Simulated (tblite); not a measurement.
Polarizability calculation of SiNH₃ClO

System: SiNH₃ClO, multiplicity 2.
Method: GFN1-xTB, U-SCC (tblite 0.8.0).

The geometry comes from this level: GFN2-xTB.

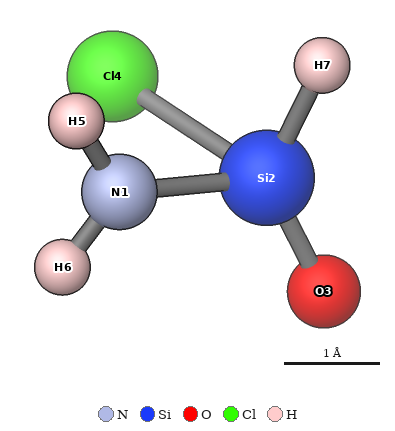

Figure 1. The input geometry (ball-and-stick view, seen at a tilt; atoms are numbered from 1 in the order of the input).

The input (run.py):
```python
"""GFN1-xTB finite-field polarizability"""
import json
import numpy as np
from tblite.interface import Calculator
from tblite.library import ffi
from tblite.interface import symbols_to_numbers

symbols = list(map(str, np.loadtxt("input.xyz", skiprows=2, usecols=0, dtype=str, ndmin=1)))
numbers = np.array(symbols_to_numbers(symbols))
positions = np.loadtxt("input.xyz", skiprows=2, usecols=(1, 2, 3), ndmin=2) / 0.52917721

def dipole(field):
    calculator = Calculator("GFN1-xTB", numbers, positions, charge=0, uhf=1)
    calculator.set("verbosity", 0)
    calculator.set("accuracy", 0.01)
    calculator.add("spin-polarization", 1.0)
    calculator.add("electric-field", ffi.new("double[3]", list(field)))
    return calculator.singlepoint()

F = 0.001  # field step, atomic units
result = dipole([0.0, 0.0, 0.0])
alpha = np.array([(dipole(F * v).get('dipole') - dipole(-F * v).get('dipole')) / (2 * F) for v in np.eye(3)])
print(f"E = {result.get('energy'):.8f} Eh")
print("polarizability tensor (bohr^3)")
for row in alpha:
    print("".join(f"{v:12.4f}" for v in row))
w = np.linalg.eigvalsh((alpha + alpha.T) / 2)
print("principal values", np.round(w, 3), " isotropic %.3f" % w.mean())
out = {k: np.asarray(result.get(k)).tolist() for k in ("energy", "gradient", "charges", "dipole", "orbital-energies", "orbital-occupations")}
out.update(symbols=symbols, positions=(positions * 0.529177210903).tolist(), alpha=alpha.tolist())
json.dump(out, open("results.json", "w"))
```

File input.xyz:
```
7
start geometry
N     -0.909050    -0.044580     0.290600
Si     0.858050    -0.148710     0.244170
O      1.533570    -1.493030     0.186550
Cl     0.149320     0.578920    -1.884210
H     -1.430730     0.813620     0.351860
H     -1.478810    -0.838970     0.048460
H      1.277640     1.132750     0.762570
```

Hardware: 1 thread of Intel Xeon @ 2.70GHz, 189 GiB of memory available, shared host.

Launched with:
```bash
python run.py
```

Log:
```
E = -15.72206340 Eh
polarizability tensor (bohr^3)
     48.7860      3.0572    -13.8810
      3.0568     42.9738    -12.9529
    -13.8802    -12.9515     82.0012
principal values [38.859 44.199 90.703]  isotropic 57.920
```

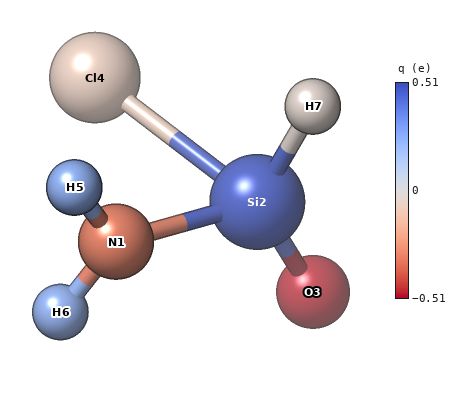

Figure 2. Mulliken charges, as the colour of each atom (ball-and-stick view, seen at a tilt; atoms are numbered from 1 in the order of the input). By element: N −0.31, Si +0.47, O −0.49, Cl −0.09 and H −0.04 to +0.23 e.

Key numbers:

```csv
quantity,value
outcome,converged
total energy,−15.722063 hartree
basis functions,32
largest force,1.932 eV/Å
dipole moment,6.94 D
peak memory,0.067 GiB
```

The tblite run behind this (7 atoms in its input) took 0.39 s of wall time on one thread of Intel Xeon at 2.7 GHz. The machine was shared with other jobs, which can slow a run.
